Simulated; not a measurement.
# Na₆Ca₅Mg₃TiAl₈Fe₂Si₂₅O₇₇ glass: how the network is joined

A Na₆Ca₅Mg₃TiAl₈Fe₂Si₂₅O₇₇ glass at 2.75 g/cm³. 127 atoms were held at 3000 K as a melt, then quenched to 300 K at 200 K/ps, with Guillot and Sator's pair potential (2007) with the boron terms of Wang and co-workers (2018), and the energy was minimised.

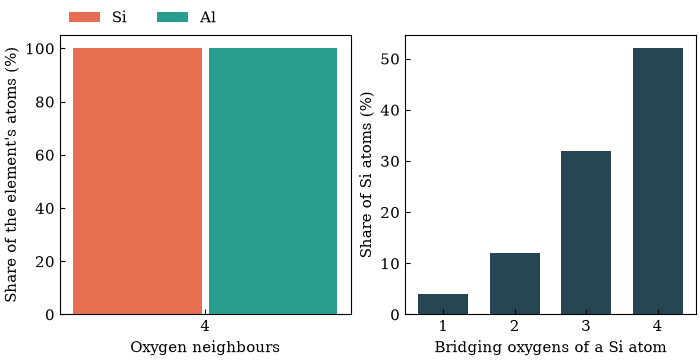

All 25 Si atoms have four oxygen neighbours. All 8 Al atoms have four oxygen neighbours. Bonds to Fe, Mg, Ca, Na and Ti aren't counted here. An oxygen bridges where it is bound to two or more Si or Al atoms: 56 of the 77 oxygens do, 20 hang on one such atom and 1 on none. On average a Si atom has 3.32 bridging oxygens. Neighbouring units (each a Si or Al atom with its oxygens) share one corner each, never an edge.

Values given without a source come from calculations.

Run time: 79 s on 8 threads of Arm Neoverse V1, shared host (SCF, PBE, spin-polarised, Na6Ca5Mg3TiAl8Fe2Si25O77, 127 atoms, k-mesh 1×1×1, cutoff 420 eV).
